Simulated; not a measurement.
# 62In₂O₃–38SiO₂ (mol %) glass: how the network is joined

A 62In₂O₃–38SiO₂ (mol %) glass at 5.88 g/cm³. The cell comes from a melt at 5000 K, run with the pair potential of Pedone and co-workers (2006) and cooled to 300 K at 50 K/ps; then In took the place of Sc. After that cell and atoms were relaxed with r²SCAN, which took the density from 5.42 to 5.88 g/cm³.

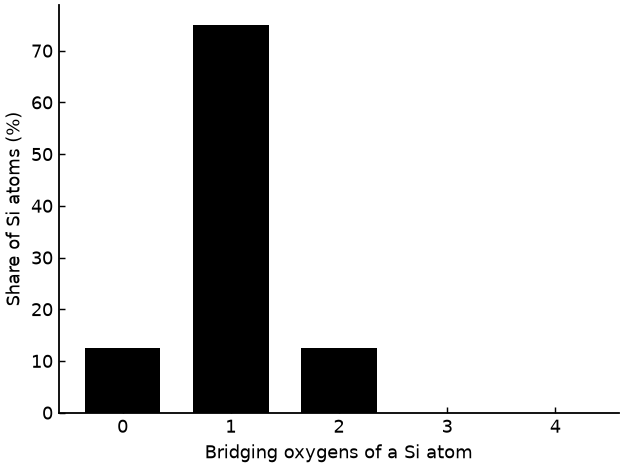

All 8 Si atoms have four oxygen neighbours. Bonds to In aren't counted here. An oxygen bridges where it is bound to two or more Si atoms: 4 of the 55 oxygens do, 24 hang on one such atom and 27 on none. On average a Si atom has 1.00 bridging oxygens. Neighbouring units (each a Si atom with its oxygens) share one corner each, never an edge.

Values given without a source come from calculations.

Measured cost: 6.2 min on 4 threads of Arm Neoverse V1, shared host (cell relaxation, r2SCAN, In26Si8O55, 89 atoms, k-mesh 1×1×1, cutoff 500 eV).
